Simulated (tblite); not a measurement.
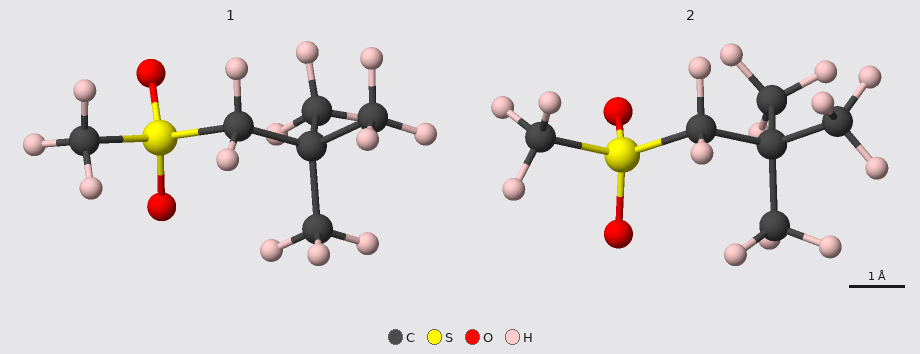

Two geometries of C$_{6}$H$_{14}$O$_{2}$S, drawn at one scale. One is the start of a relaxation, the other its converged end. The picture is a ball-and-stick view, seen face on.

Level of theory: tblite 0.8.0, GFN2-xTB geometry optimisation, gas phase. 

Which geometry has the lower energy?

Answer. Structure 1 is the relaxed one. Over 140 geometry steps the energy falls by 1.575 eV. An H atom moves most after the best rigid fit: 1.05 Å. By element the largest moves are H 1.05 Å, O 0.79 Å, S 0.44 Å, C 0.23 Å. Some distances before and after: O–S 1.524 → 1.437 Å, C–S 1.754 → 1.827 Å, O–S 1.502 → 1.438 Å, C–H 1.131 → 1.087 Å. Bond angles that change, for instance: C–S–C 113.0° → 102.1°, O–S–O 106.6° → 117.4°, C–C–H 104.9° → 111.3°. Among other motions, groups turn about C–C by about 55°, C–C by about 50°, C–S by about 45°.

Cost: the GFN2-xTB geometry optimisation behind this (23 atoms in its input) took 1.9 s (wall time) on one thread of Arm Neoverse N1, with a peak memory of 0.18 GiB. The host was shared with other jobs, which can slow a run.
